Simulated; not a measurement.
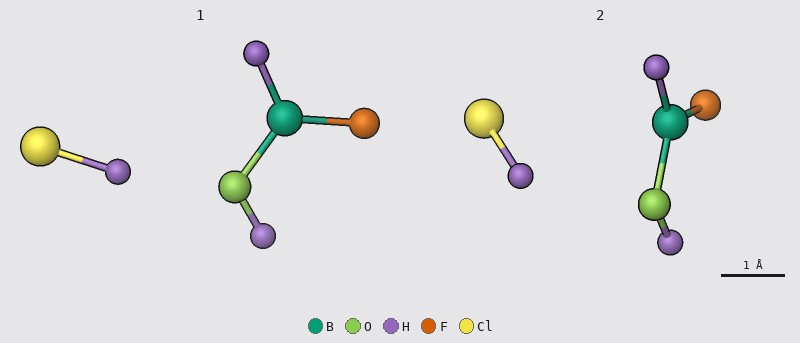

Two geometries of BH3OClF, drawn at one scale. One is the start of a relaxation, the other its converged end. The picture is a ball-and-stick view, seen face on.

Level of theory: RKS PBE-D4/def2-SVP. (no spin polarisation; force threshold 0.03 eV/Å; at most 50 steps)

Which of the two is the end point?

Answer. Structure 1 is the relaxed one. The run was meant to prepare an end point of a later path (reaction) calculation, from a guessed geometry; whether the relaxed structure still is that end point isn't judged here. After 24 accepted moves (28 points after the start) the energy has fallen by 7.60 kJ/mol. The largest force component goes from 0.71 to 0.021 eV/Å. The line search rejected the trial steps at points 11, 14, 18, 21 of the run, counted from 0. The forces were under the threshold at step 19 (counted from 0), but the run went on from there. The largest move after the best rigid fit is that of the F atom, 1.22 Å. By element the largest moves are F 1.22 Å, Cl 1.01 Å, O 0.65 Å, H 0.49 Å, B 0.25 Å. Among the contacts that change: Cl–H 1.338 → 1.310 Å, B–O 1.386 → 1.363 Å. Among the angles between lasting bonds that change: B–O–H 111.1° → 113.6°.

Limits of the set-up: the start holds two separate molecules, 2.2 Å apart at their closest, whose relative position is a soft coordinate.

Timing: the PBE-D4/def2-SVP relaxation behind this (7 atoms in its input) took 67 s of wall time on one thread of Arm Neoverse V1, with a peak memory of 0.15 GiB. Launch command: `dft run input.yaml --threads 1 --pin off --max-ram 2048MiB --backend cpu --events-out ev --progress --plain --runs-dir out`. The host was shared, so the time is rough. The program was a development build.
